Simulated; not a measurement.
Cl₂H₂OSi···CH₄

The calculation's input:

```
crystal:
  periodic: [false, false, false]
  atoms:
    - { symbol: Si, position_ang: [-0.7622, 0.6323, 0.335] }
    - { symbol: O, position_ang: [0.2244, -0.7391, 1.5302] }
    - { symbol: Cl, position_ang: [-1.7173, 1.5717, -1.2669] }
    - { symbol: Cl, position_ang: [0.2875, 2.1683, 1.1318] }
    - { symbol: H, position_ang: [-1.9393, 0.1248, 1.0057] }
    - { symbol: H, position_ang: [0.6049, -0.8555, 0.3191] }
    - { symbol: C, position_ang: [0.4792, -0.5133, -1.033] }
    - { symbol: H, position_ang: [0.8757, -0.4519, 2.1693] }
    - { symbol: H, position_ang: [-0.2692, -0.9997, -1.6504] }
    - { symbol: H, position_ang: [0.9164, 0.3022, -1.605] }
    - { symbol: H, position_ang: [1.3, -1.2399, -0.9357] }
basis:
  gaussian: { orbitals: cc-pVDZ }
hamiltonian:
  xc: b3lyp
relax:
  f_tol: 0.15
  max_steps: 25
  restrain:
    - { distance: [0, 6], at: 3.17, k: 30.0 }
    - { distance: [5, 1], at: 2.27, k: 30.0 }
    - { distance: [0, 1], at: 1.77, k: 30.0 }
    - { distance: [5, 6], at: 1.07, k: 30.0 }
output:
  orbitals: {}
```

Command:

```sh
dft run input.yaml --threads 2 --pin off --max-ram 3072MiB --backend cpu --events-out ev --progress --plain --runs-dir out
```

The fields are those of the run's last geometry, not of the input's.

Not at a stationary point (largest force 1.5 eV/Å).

The calculation used RKS B3LYP/cc-pVDZ.

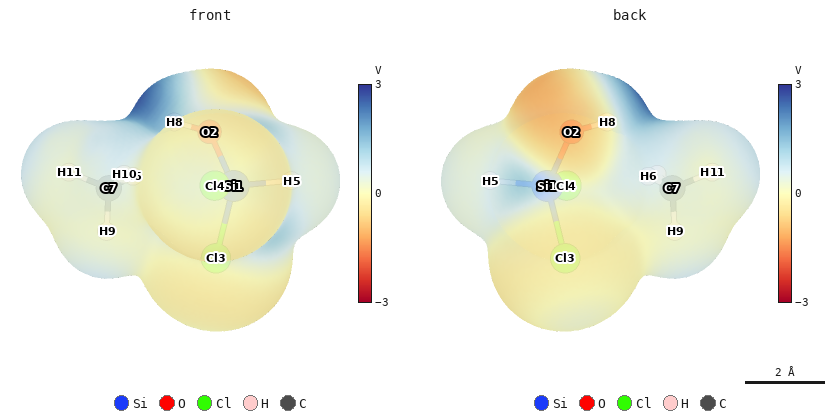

Figure 1. The electrostatic potential painted on the density surface at 0.002 e/bohr³, seen from the front and from behind; the colour scale runs from red (negative) to blue (positive).

> Which sites attract a positive test charge, and which a negative one?

A positive charge is drawn to the negative regions and a negative charge to the positive ones. The most negative region (about −1.1 V) lies over O2, the most positive (about +2.4 V) over H8. O2 is a likely acceptor of a hydrogen bond.

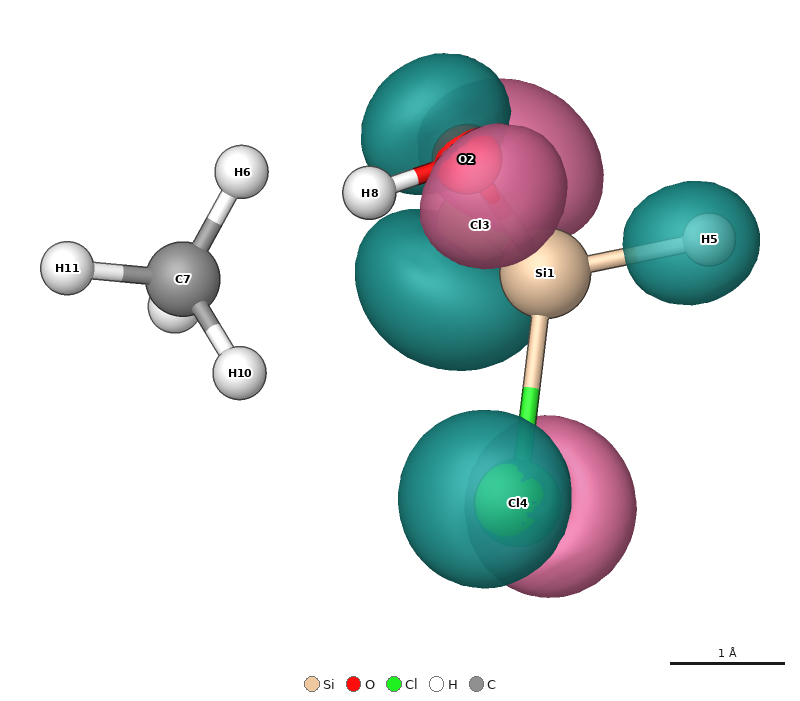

Figure 2. One frontier orbital at ±0.15 Å⁻³ᐟ² (teal and pink are the two phases), seen from one side.

> Which orbital is it: HOMO or LUMO?

The HOMO, at −8.80 eV. It lies mainly on Cl3 (about 35 %), Cl4 (about 25 %) and O2 (about 25 %); largely a combination of lone pairs on Cl3, Cl4 and O2.

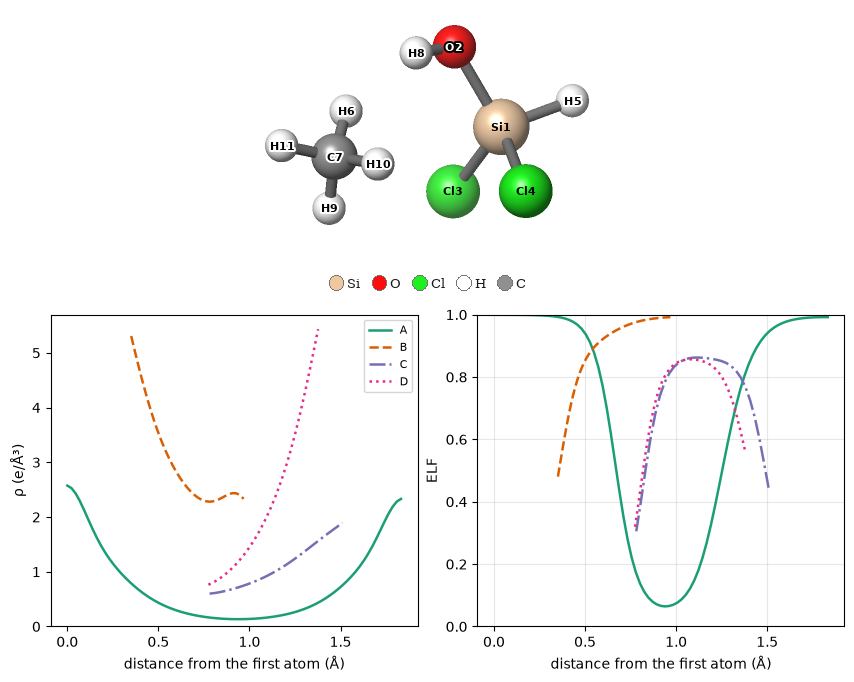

Figure 3. Electron density and electron localisation function along straight lines between neighbouring atoms. The curves leave out the atomic cores. The structure is drawn too.

> Which curve belongs to which contact (H–H, O–H, Si–Cl and Si–O)? The first atom named is at distance zero.

Curve A: H6···H8 (1.83 Å): the density falls to about 0.13 e/Å³ on the way; the ELF dips to about 0.05 between them. Curve B: O–H (0.97 Å): the density is about 3.7 e/Å³ at the midpoint; the ELF climbs to about 1 towards the hydrogen, as it does in any bond to H: a covalent bond by its length. Curve C: Si–Cl (2.08 Å): ρ at the midpoint is about 0.84 e/Å³; the ELF peaks at about 0.85 between the atoms, as expected for a polar covalent bond. Curve D: Si–O (1.72 Å): the density is about 0.94 e/Å³ at the midpoint; the ELF peaks at about 0.85 between the atoms, as expected for a shared but strongly polarised pair.

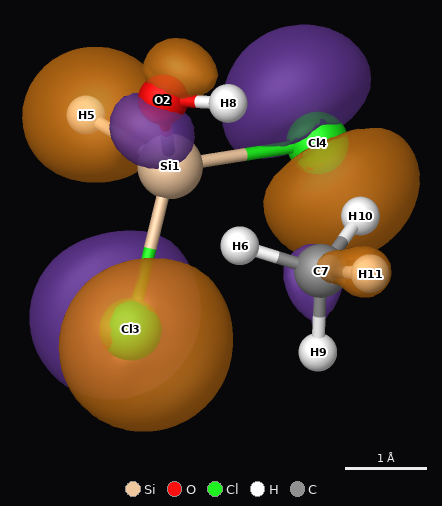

Figure 4. The HOMO−1 at ±0.1 Å⁻³ᐟ² (orange and purple are the two phases), seen at an oblique angle.

> Describe this orbital and give its energy.

Its weight (Hirshfeld) is mainly on Cl3 (about 45 %), Cl4 (about 30 %), Si1 (about 10 %) and H5 (about 10 %); largely a combination of lone pairs on Cl3 and Cl4. Its energy is −8.95 eV.

The B3LYP/cc-pVDZ relaxation behind this (11 atoms in its input) took 68 s of wall time on 2 threads of Intel Xeon Platinum 8488C (Sapphire Rapids), with a peak memory of 0.3 GiB. The host was shared with other jobs. The program was a development build.
